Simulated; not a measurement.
**Run report: GeH$_{6}$O, molecular dynamics (part 1 of 4)**

System: GeH$_{6}$O.
Method: RKS PBE0-D4/def2-SVP.

It belongs to a series of runs on one base structure; here: dynamics from the highest image of the converged band. Figures and captions count atoms from 1; the log counts them from 0 in places.

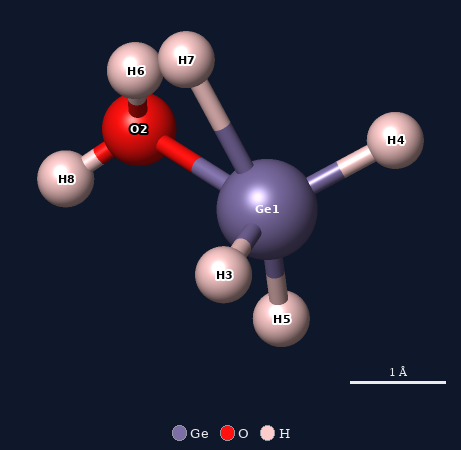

The structure as given in the input (ball-and-stick view, seen at a tilt; atoms are numbered from 1 in the order of the input). Sticks mark near contacts. Bond lengths as drawn: Ge–H 1.53 to 1.92 Å, Ge–O 2.02 Å and H–O 0.97 to 1.16 Å.

## Input
```yaml
crystal:
  periodic: [false, false, false]
  atoms:
    - { symbol: Ge, position_ang: [-0.387349, 0.37619, -0.508651] }
    - { symbol: O, position_ang: [0.62297, -1.101215, 0.417107] }
    - { symbol: H, position_ang: [0.130782, 1.824935, -0.462141] }
    - { symbol: H, position_ang: [-1.911359, 0.20303, -0.497773] }
    - { symbol: H, position_ang: [0.124063, -0.201688, -1.864426] }
    - { symbol: H, position_ang: [0.25311, -0.391521, 1.257891] }
    - { symbol: H, position_ang: [-0.408017, 0.460665, 1.409035] }
    - { symbol: H, position_ang: [1.575703, -1.170395, 0.249058] }
basis:
  gaussian: { orbitals: def2-SVP }
hamiltonian:
  xc: pbe0
  dispersion: d4
md:
  timestep: 0.5
  n_steps: 200
  ensemble: nve
  temperature: 300.0
  initial_velocities: maxwell_boltzmann
  seed: 2632
```

Hardware: 2 threads of Arm Neoverse V2, 24 GiB of memory available, shared host.

Command:
```bash
dft run input.yaml --threads 2 --pin off --max-ram 3072MiB --backend cpu --events-out ev --progress --plain --runs-dir out
```

## Log
```
Engine: dft, aarch64-unknown-linux-gnu
Functional definition: PBE0
  parameter a = 0.25
  parameter kappa = 0.804
  parameter beta = 0.06672455060314922
  exchange = (1 - a)*pbe_x(kappa = kappa, mu = beta*pi^2/3) + a*exact_x
  correlation = pbe_c(beta = beta)
815 factors; integrals over basis functions are off by at most 4.3e-4 eV
mean field evaluation 1: about -58639.3721 eV, gradient 4.2e1 eV
mean field evaluation 2: about -58632.4898 eV, gradient 7.4e1 eV
mean field evaluation 4: about -58642.3306 eV, gradient 1.8e0 eV
mean field evaluation 8: about -58642.3282 eV, gradient 8.6e-3 eV
mean field -58642.32818697 eV, -2155.0658116734 hartree, gradient 1.5e-5 eV, S^2 0.000000; 0 other end points of the search recorded, 0 dependent functions left out
the calculation of the forces begins
reference -58642.32821136 eV, -2155.0658125696 hartree; 23, 23 occupied and 53, 53 virtual orbitals, 815 factors
md step     0: t =     0.00 fs  T =   300.0 K  F+E_penalty+E_count = -58642.41557184 eV  E_kin = 0.232668 eV  conserved = -58642.18290384 eV  (23 SCF iters)
these checks for a lower state are left out or cut short: starts, cluster_reference, orbital_swaps, neighbouring_geometries, increment
815 factors; integrals over basis functions are off by at most 4.3e-4 eV
mean field evaluation 16: about -58642.3225 eV, gradient 4.8e-3 eV
mean field -58642.31787343 eV, -2155.0654326579 hartree, gradient 2.5e-5 eV, S^2 0.000000; 0 other end points of the search recorded, 0 dependent functions left out
the calculation of the forces begins
reference -58642.31789775 eV, -2155.0654335517 hartree; 23, 23 occupied and 53, 53 virtual orbitals, 815 factors
md step     1: t =     0.50 fs  T =   287.5 K  F+E_penalty+E_count = -58642.40575272 eV  E_kin = 0.222996 eV  conserved = -58642.18275718 eV  (24 SCF iters)
[... from here on the SCF iterations and repeated set-up lines of each step are left out, up to the last step ...]
md step     2: t =     1.00 fs  T =   254.7 K  F+E_penalty+E_count = -58642.37959437 eV  E_kin = 0.197511 eV  conserved = -58642.18208373 eV  (23 SCF iters)
md step     3: t =     1.50 fs  T =   214.9 K  F+E_penalty+E_count = -58642.34787704 eV  E_kin = 0.166684 eV  conserved = -58642.18119322 eV  (23 SCF iters)
md step     4: t =     2.00 fs  T =   185.3 K  F+E_penalty+E_count = -58642.32432591 eV  E_kin = 0.143680 eV  conserved = -58642.18064556 eV  (24 SCF iters)
md step     5: t =     2.50 fs  T =   176.0 K  F+E_penalty+E_count = -58642.31730898 eV  E_kin = 0.136536 eV  conserved = -58642.18077306 eV  (24 SCF iters)
md step     6: t =     3.00 fs  T =   185.2 K  F+E_penalty+E_count = -58642.32502081 eV  E_kin = 0.143672 eV  conserved = -58642.18134849 eV  (23 SCF iters)
md step     7: t =     3.50 fs  T =   202.3 K  F+E_penalty+E_count = -58642.33873596 eV  E_kin = 0.156893 eV  conserved = -58642.18184278 eV  (24 SCF iters)
md step     8: t =     4.00 fs  T =   217.5 K  F+E_penalty+E_count = -58642.35058763 eV  E_kin = 0.168667 eV  conserved = -58642.18192036 eV  (23 SCF iters)
md step     9: t =     4.50 fs  T =   228.5 K  F+E_penalty+E_count = -58642.35883274 eV  E_kin = 0.177220 eV  conserved = -58642.18161320 eV  (24 SCF iters)
md step    10: t =     5.00 fs  T =   240.6 K  F+E_penalty+E_count = -58642.36775746 eV  E_kin = 0.186591 eV  conserved = -58642.18116681 eV  (24 SCF iters)
md step    11: t =     5.50 fs  T =   262.1 K  F+E_penalty+E_count = -58642.38415150 eV  E_kin = 0.203293 eV  conserved = -58642.18085824 eV  (24 SCF iters)
md step    12: t =     6.00 fs  T =   299.4 K  F+E_penalty+E_count = -58642.41309102 eV  E_kin = 0.232172 eV  conserved = -58642.18091871 eV  (23 SCF iters)
md step    13: t =     6.50 fs  T =   352.7 K  F+E_penalty+E_count = -58642.45471871 eV  E_kin = 0.273527 eV  conserved = -58642.18119176 eV  (23 SCF iters)
md step    14: t =     7.00 fs  T =   418.3 K  F+E_penalty+E_count = -58642.50602630 eV  E_kin = 0.324438 eV  conserved = -58642.18158800 eV  (24 SCF iters)
md step    15: t =     7.50 fs  T =   486.4 K  F+E_penalty+E_count = -58642.55986262 eV  E_kin = 0.377215 eV  conserved = -58642.18264747 eV  (24 SCF iters, 3 dispersion substeps)
md step    16: t =     8.00 fs  T =   538.6 K  F+E_penalty+E_count = -58642.60124650 eV  E_kin = 0.417734 eV  conserved = -58642.18351298 eV  (23 SCF iters, 3 dispersion substeps)
md step    17: t =     8.50 fs  T =   562.5 K  F+E_penalty+E_count = -58642.61971683 eV  E_kin = 0.436253 eV  conserved = -58642.18346402 eV  (24 SCF iters, 3 dispersion substeps)
md step    18: t =     9.00 fs  T =   564.0 K  F+E_penalty+E_count = -58642.61954946 eV  E_kin = 0.437400 eV  conserved = -58642.18214936 eV  (23 SCF iters, 3 dispersion substeps)
md step    19: t =     9.50 fs  T =   570.5 K  F+E_penalty+E_count = -58642.62290719 eV  E_kin = 0.442490 eV  conserved = -58642.18041716 eV  (22 SCF iters, 3 dispersion substeps)
md step    20: t =    10.00 fs  T =   614.6 K  F+E_penalty+E_count = -58642.65649015 eV  E_kin = 0.476669 eV  conserved = -58642.17982094 eV  (24 SCF iters, 3 dispersion substeps)
md step    21: t =    10.50 fs  T =   707.5 K  F+E_penalty+E_count = -58642.72953083 eV  E_kin = 0.548733 eV  conserved = -58642.18079759 eV  (23 SCF iters, 3 dispersion substeps)
md step    22: t =    11.00 fs  T =   831.7 K  F+E_penalty+E_count = -58642.82738667 eV  E_kin = 0.645029 eV  conserved = -58642.18235729 eV  (23 SCF iters, 3 dispersion substeps)
md step    23: t =    11.50 fs  T =   956.6 K  F+E_penalty+E_count = -58642.92539574 eV  E_kin = 0.741933 eV  conserved = -58642.18346283 eV  (23 SCF iters, 3 dispersion substeps)
md step    24: t =    12.00 fs  T =  1059.0 K  F+E_penalty+E_count = -58643.00502724 eV  E_kin = 0.821315 eV  conserved = -58642.18371260 eV  (22 SCF iters, 3 dispersion substeps)
md step    25: t =    12.50 fs  T =  1132.3 K  F+E_penalty+E_count = -58643.06141655 eV  E_kin = 0.878189 eV  conserved = -58642.18322730 eV  (22 SCF iters, 3 dispersion substeps)
md step    26: t =    13.00 fs  T =  1184.5 K  F+E_penalty+E_count = -58643.10109662 eV  E_kin = 0.918685 eV  conserved = -58642.18241166 eV  (24 SCF iters, 3 dispersion substeps)
md step    27: t =    13.50 fs  T =  1228.8 K  F+E_penalty+E_count = -58643.13441941 eV  E_kin = 0.953003 eV  conserved = -58642.18141608 eV  (23 SCF iters, 3 dispersion substeps)
md step    28: t =    14.00 fs  T =  1282.7 K  F+E_penalty+E_count = -58643.17542352 eV  E_kin = 0.994795 eV  conserved = -58642.18062885 eV  (22 SCF iters, 3 dispersion substeps)
md step    29: t =    14.50 fs  T =  1361.5 K  F+E_penalty+E_count = -58643.23635719 eV  E_kin = 1.055943 eV  conserved = -58642.18041445 eV  (22 SCF iters, 3 dispersion substeps)
md step    30: t =    15.00 fs  T =  1469.6 K  F+E_penalty+E_count = -58643.32057306 eV  E_kin = 1.139745 eV  conserved = -58642.18082823 eV  (23 SCF iters, 3 dispersion substeps)
md step    31: t =    15.50 fs  T =  1600.5 K  F+E_penalty+E_count = -58643.42319653 eV  E_kin = 1.241263 eV  conserved = -58642.18193320 eV  (22 SCF iters, 3 dispersion substeps)
md step    32: t =    16.00 fs  T =  1734.1 K  F+E_penalty+E_count = -58643.52873881 eV  E_kin = 1.344937 eV  conserved = -58642.18380207 eV  (22 SCF iters, 3 dispersion substeps)
md step    33: t =    16.50 fs  T =  1835.9 K  F+E_penalty+E_count = -58643.60932187 eV  E_kin = 1.423858 eV  conserved = -58642.18546423 eV  (22 SCF iters, 3 dispersion substeps)
md step    34: t =    17.00 fs  T =  1878.7 K  F+E_penalty+E_count = -58643.64243352 eV  E_kin = 1.457055 eV  conserved = -58642.18537840 eV  (22 SCF iters, 3 dispersion substeps)
md step    35: t =    17.50 fs  T =  1871.1 K  F+E_penalty+E_count = -58643.63391097 eV  E_kin = 1.451123 eV  conserved = -58642.18278822 eV  (22 SCF iters, 3 dispersion substeps)
md step    36: t =    18.00 fs  T =  1863.4 K  F+E_penalty+E_count = -58643.62506875 eV  E_kin = 1.445161 eV  conserved = -58642.17990813 eV  (22 SCF iters, 3 dispersion substeps)
md step    37: t =    18.50 fs  T =  1906.6 K  F+E_penalty+E_count = -58643.65871364 eV  E_kin = 1.478697 eV  conserved = -58642.18001674 eV  (24 SCF iters, 3 dispersion substeps)
md step    38: t =    19.00 fs  T =  2000.8 K  F+E_penalty+E_count = -58643.73419658 eV  E_kin = 1.551774 eV  conserved = -58642.18242302 eV  (23 SCF iters, 3 dispersion substeps)
md step    39: t =    19.50 fs  T =  2103.8 K  F+E_penalty+E_count = -58643.81576564 eV  E_kin = 1.631607 eV  conserved = -58642.18415863 eV  (22 SCF iters, 3 dispersion substeps)
md step    40: t =    20.00 fs  T =  2178.6 K  F+E_penalty+E_count = -58643.87400723 eV  E_kin = 1.689640 eV  conserved = -58642.18436764 eV  (23 SCF iters, 3 dispersion substeps)
md step    41: t =    20.50 fs  T =  2215.6 K  F+E_penalty+E_count = -58643.90206979 eV  E_kin = 1.718322 eV  conserved = -58642.18374784 eV  (23 SCF iters, 3 dispersion substeps)
md step    42: t =    21.00 fs  T =  2224.2 K  F+E_penalty+E_count = -58643.90790528 eV  E_kin = 1.724989 eV  conserved = -58642.18291605 eV  (22 SCF iters, 3 dispersion substeps)
md step    43: t =    21.50 fs  T =  2219.4 K  F+E_penalty+E_count = -58643.90335902 eV  E_kin = 1.721251 eV  conserved = -58642.18210841 eV  (22 SCF iters, 3 dispersion substeps)
md step    44: t =    22.00 fs  T =  2214.9 K  F+E_penalty+E_count = -58643.89914492 eV  E_kin = 1.717750 eV  conserved = -58642.18139525 eV  (22 SCF iters, 3 dispersion substeps)
md step    45: t =    22.50 fs  T =  2223.2 K  F+E_penalty+E_count = -58643.90533836 eV  E_kin = 1.724238 eV  conserved = -58642.18110048 eV  (22 SCF iters, 3 dispersion substeps)
md step    46: t =    23.00 fs  T =  2250.5 K  F+E_penalty+E_count = -58643.92680307 eV  E_kin = 1.745385 eV  conserved = -58642.18141837 eV  (22 SCF iters, 3 dispersion substeps)
md step    47: t =    23.50 fs  T =  2291.7 K  F+E_penalty+E_count = -58643.95986932 eV  E_kin = 1.777319 eV  conserved = -58642.18255053 eV  (22 SCF iters, 3 dispersion substeps)
md step    48: t =    24.00 fs  T =  2325.6 K  F+E_penalty+E_count = -58643.98785229 eV  E_kin = 1.803607 eV  conserved = -58642.18424512 eV  (22 SCF iters, 3 dispersion substeps)
md step    49: t =    24.50 fs  T =  2321.7 K  F+E_penalty+E_count = -58643.98597383 eV  E_kin = 1.800614 eV  conserved = -58642.18536031 eV  (22 SCF iters, 3 dispersion substeps)
md step    50: t =    25.00 fs  T =  2264.7 K  F+E_penalty+E_count = -58643.94080902 eV  E_kin = 1.756382 eV  conserved = -58642.18442722 eV  (22 SCF iters, 3 dispersion substeps)
md step    51: t =    25.50 fs  T =  2177.5 K  F+E_penalty+E_count = -58643.87036292 eV  E_kin = 1.688772 eV  conserved = -58642.18159104 eV  (22 SCF iters, 3 dispersion substeps)
md step    52: t =    26.00 fs  T =  2111.8 K  F+E_penalty+E_count = -58643.81790617 eV  E_kin = 1.637854 eV  conserved = -58642.18005168 eV  (22 SCF iters, 3 dispersion substeps)
md step    53: t =    26.50 fs  T =  2094.1 K  F+E_penalty+E_count = -58643.80604191 eV  E_kin = 1.624127 eV  conserved = -58642.18191522 eV  (22 SCF iters, 3 dispersion substeps)
md step    54: t =    27.00 fs  T =  2094.5 K  F+E_penalty+E_count = -58643.80879961 eV  E_kin = 1.624392 eV  conserved = -58642.18440774 eV  (22 SCF iters, 3 dispersion substeps)
md step    55: t =    27.50 fs  T =  2068.0 K  F+E_penalty+E_count = -58643.78855095 eV  E_kin = 1.603896 eV  conserved = -58642.18465459 eV  (22 SCF iters, 3 dispersion substeps)
md step    56: t =    28.00 fs  T =  2004.2 K  F+E_penalty+E_count = -58643.73761947 eV  E_kin = 1.554353 eV  conserved = -58642.18326621 eV  (22 SCF iters, 3 dispersion substeps)
md step    57: t =    28.50 fs  T =  1923.3 K  F+E_penalty+E_count = -58643.67363978 eV  E_kin = 1.491620 eV  conserved = -58642.18201984 eV  (22 SCF iters, 3 dispersion substeps)
md step    58: t =    29.00 fs  T =  1848.0 K  F+E_penalty+E_count = -58643.61485967 eV  E_kin = 1.433240 eV  conserved = -58642.18161974 eV  (22 SCF iters, 3 dispersion substeps)
md step    59: t =    29.50 fs  T =  1786.5 K  F+E_penalty+E_count = -58643.56719936 eV  E_kin = 1.385568 eV  conserved = -58642.18163163 eV  (23 SCF iters, 3 dispersion substeps)
md step    60: t =    30.00 fs  T =  1738.2 K  F+E_penalty+E_count = -58643.52969337 eV  E_kin = 1.348069 eV  conserved = -58642.18162461 eV  (22 SCF iters, 3 dispersion substeps)
md step    61: t =    30.50 fs  T =  1702.4 K  F+E_penalty+E_count = -58643.50198068 eV  E_kin = 1.320301 eV  conserved = -58642.18167965 eV  (22 SCF iters, 3 dispersion substeps)
md step    62: t =    31.00 fs  T =  1677.9 K  F+E_penalty+E_count = -58643.48340872 eV  E_kin = 1.301335 eV  conserved = -58642.18207340 eV  (22 SCF iters, 3 dispersion substeps)
md step    63: t =    31.50 fs  T =  1657.4 K  F+E_penalty+E_count = -58643.46848694 eV  E_kin = 1.285427 eV  conserved = -58642.18305986 eV  (22 SCF iters, 3 dispersion substeps)
md step    64: t =    32.00 fs  T =  1623.0 K  F+E_penalty+E_count = -58643.44281902 eV  E_kin = 1.258705 eV  conserved = -58642.18411430 eV  (22 SCF iters, 3 dispersion substeps)
md step    65: t =    32.50 fs  T =  1558.8 K  F+E_penalty+E_count = -58643.39289948 eV  E_kin = 1.208954 eV  conserved = -58642.18394544 eV  (22 SCF iters, 3 dispersion substeps)
md step    66: t =    33.00 fs  T =  1475.1 K  F+E_penalty+E_count = -58643.32565446 eV  E_kin = 1.144034 eV  conserved = -58642.18162018 eV  (22 SCF iters, 3 dispersion substeps)
md step    67: t =    33.50 fs  T =  1417.9 K  F+E_penalty+E_count = -58643.27858795 eV  E_kin = 1.099661 eV  conserved = -58642.17892675 eV  (22 SCF iters, 3 dispersion substeps)
md step    68: t =    34.00 fs  T =  1432.9 K  F+E_penalty+E_count = -58643.29086424 eV  E_kin = 1.111338 eV  conserved = -58642.17952593 eV  (22 SCF iters, 3 dispersion substeps)
md step    69: t =    34.50 fs  T =  1508.9 K  F+E_penalty+E_count = -58643.35333671 eV  E_kin = 1.170212 eV  conserved = -58642.18312494 eV  (22 SCF iters, 3 dispersion substeps)
md step    70: t =    35.00 fs  T =  1582.8 K  F+E_penalty+E_count = -58643.41316194 eV  E_kin = 1.227595 eV  conserved = -58642.18556726 eV  (22 SCF iters, 3 dispersion substeps)
md step    71: t =    35.50 fs  T =  1607.3 K  F+E_penalty+E_count = -58643.43143326 eV  E_kin = 1.246536 eV  conserved = -58642.18489738 eV  (22 SCF iters, 3 dispersion substeps)
md step    72: t =    36.00 fs  T =  1588.2 K  F+E_penalty+E_count = -58643.41424046 eV  E_kin = 1.231748 eV  conserved = -58642.18249244 eV  (22 SCF iters, 3 dispersion substeps)
md step    73: t =    36.50 fs  T =  1566.6 K  F+E_penalty+E_count = -58643.39550232 eV  E_kin = 1.214991 eV  conserved = -58642.18051095 eV  (22 SCF iters, 3 dispersion substeps)
md step    74: t =    37.00 fs  T =  1579.0 K  F+E_penalty+E_count = -58643.40466816 eV  E_kin = 1.224628 eV  conserved = -58642.18003970 eV  (22 SCF iters, 3 dispersion substeps)
md step    75: t =    37.50 fs  T =  1635.1 K  F+E_penalty+E_count = -58643.44883428 eV  E_kin = 1.268135 eV  conserved = -58642.18069921 eV  (22 SCF iters, 3 dispersion substeps)
md step    76: t =    38.00 fs  T =  1722.9 K  F+E_penalty+E_count = -58643.51790537 eV  E_kin = 1.336198 eV  conserved = -58642.18170787 eV  (22 SCF iters, 3 dispersion substeps)
md step    77: t =    38.50 fs  T =  1822.5 K  F+E_penalty+E_count = -58643.59608960 eV  E_kin = 1.413422 eV  conserved = -58642.18266782 eV  (22 SCF iters, 3 dispersion substeps)
md step    78: t =    39.00 fs  T =  1913.9 K  F+E_penalty+E_count = -58643.66809589 eV  E_kin = 1.484380 eV  conserved = -58642.18371594 eV  (22 SCF iters, 3 dispersion substeps)
md step    79: t =    39.50 fs  T =  1976.2 K  F+E_penalty+E_count = -58643.71750395 eV  E_kin = 1.532684 eV  conserved = -58642.18481997 eV  (22 SCF iters, 3 dispersion substeps)
md step    80: t =    40.00 fs  T =  1990.3 K  F+E_penalty+E_count = -58643.72875393 eV  E_kin = 1.543603 eV  conserved = -58642.18515053 eV  (22 SCF iters, 3 dispersion substeps)
md step    81: t =    40.50 fs  T =  1956.5 K  F+E_penalty+E_count = -58643.70082737 eV  E_kin = 1.517360 eV  conserved = -58642.18346779 eV  (22 SCF iters, 3 dispersion substeps)
md step    82: t =    41.00 fs  T =  1912.3 K  F+E_penalty+E_count = -58643.66327923 eV  E_kin = 1.483087 eV  conserved = -58642.18019222 eV  (22 SCF iters, 3 dispersion substeps)
md step    83: t =    41.50 fs  T =  1917.1 K  F+E_penalty+E_count = -58643.66564612 eV  E_kin = 1.486817 eV  conserved = -58642.17882874 eV  (22 SCF iters, 3 dispersion substeps)
md step    84: t =    42.00 fs  T =  1992.7 K  F+E_penalty+E_count = -58643.72704505 eV  E_kin = 1.545484 eV  conserved = -58642.18156058 eV  (22 SCF iters, 3 dispersion substeps)
md step    85: t =    42.50 fs  T =  2091.5 K  F+E_penalty+E_count = -58643.80738820 eV  E_kin = 1.622055 eV  conserved = -58642.18533334 eV  (22 SCF iters, 3 dispersion substeps)
md step    86: t =    43.00 fs  T =  2143.6 K  F+E_penalty+E_count = -58643.84912242 eV  E_kin = 1.662516 eV  conserved = -58642.18660633 eV  (22 SCF iters, 3 dispersion substeps)
md step    87: t =    43.50 fs  T =  2120.1 K  F+E_penalty+E_count = -58643.82942634 eV  E_kin = 1.644296 eV  conserved = -58642.18513020 eV  (22 SCF iters, 3 dispersion substeps)
md step    88: t =    44.00 fs  T =  2044.3 K  F+E_penalty+E_count = -58643.76788916 eV  E_kin = 1.585441 eV  conserved = -58642.18244802 eV  (22 SCF iters, 3 dispersion substeps)
md step    89: t =    44.50 fs  T =  1965.3 K  F+E_penalty+E_count = -58643.70444198 eV  E_kin = 1.524219 eV  conserved = -58642.18022276 eV  (22 SCF iters, 3 dispersion substeps)
md step    90: t =    45.00 fs  T =  1925.4 K  F+E_penalty+E_count = -58643.67279053 eV  E_kin = 1.493302 eV  conserved = -58642.17948857 eV  (22 SCF iters, 3 dispersion substeps)
md step    91: t =    45.50 fs  T =  1939.0 K  F+E_penalty+E_count = -58643.68413329 eV  E_kin = 1.503848 eV  conserved = -58642.18028567 eV  (22 SCF iters, 3 dispersion substeps)
md step    92: t =    46.00 fs  T =  1991.5 K  F+E_penalty+E_count = -58643.72643020 eV  E_kin = 1.544531 eV  conserved = -58642.18189925 eV  (22 SCF iters, 3 dispersion substeps)
md step    93: t =    46.50 fs  T =  2051.5 K  F+E_penalty+E_count = -58643.77466143 eV  E_kin = 1.591037 eV  conserved = -58642.18362469 eV  (22 SCF iters, 3 dispersion substeps)
md step    94: t =    47.00 fs  T =  2084.2 K  F+E_penalty+E_count = -58643.80155673 eV  E_kin = 1.616442 eV  conserved = -58642.18511464 eV  (22 SCF iters, 3 dispersion substeps)
md step    95: t =    47.50 fs  T =  2061.1 K  F+E_penalty+E_count = -58643.78433165 eV  E_kin = 1.598530 eV  conserved = -58642.18580122 eV  (22 SCF iters, 3 dispersion substeps)
md step    96: t =    48.00 fs  T =  1973.7 K  F+E_penalty+E_count = -58643.71529879 eV  E_kin = 1.530701 eV  conserved = -58642.18459789 eV  (22 SCF iters, 3 dispersion substeps)
md step    97: t =    48.50 fs  T =  1851.8 K  F+E_penalty+E_count = -58643.61732098 eV  E_kin = 1.436180 eV  conserved = -58642.18114111 eV  (22 SCF iters, 3 dispersion substeps)
md step    98: t =    49.00 fs  T =  1762.2 K  F+E_penalty+E_count = -58643.54475170 eV  E_kin = 1.366683 eV  conserved = -58642.17806858 eV  (22 SCF iters, 3 dispersion substeps)
md step    99: t =    49.50 fs  T =  1758.4 K  F+E_penalty+E_count = -58643.54272197 eV  E_kin = 1.363760 eV  conserved = -58642.17896244 eV  (22 SCF iters, 3 dispersion substeps)
md step   100: t =    50.00 fs  T =  1825.2 K  F+E_penalty+E_count = -58643.59824881 eV  E_kin = 1.415571 eV  conserved = -58642.18267758 eV  (22 SCF iters, 3 dispersion substeps)
```

Time and hardware: the PBE0-D4/def2-SVP dynamics run behind this (8 atoms in its input) took 3 min (wall time) on 2 threads of Arm Neoverse V2. The machine was shared, so the time is rough. The program was a development build.
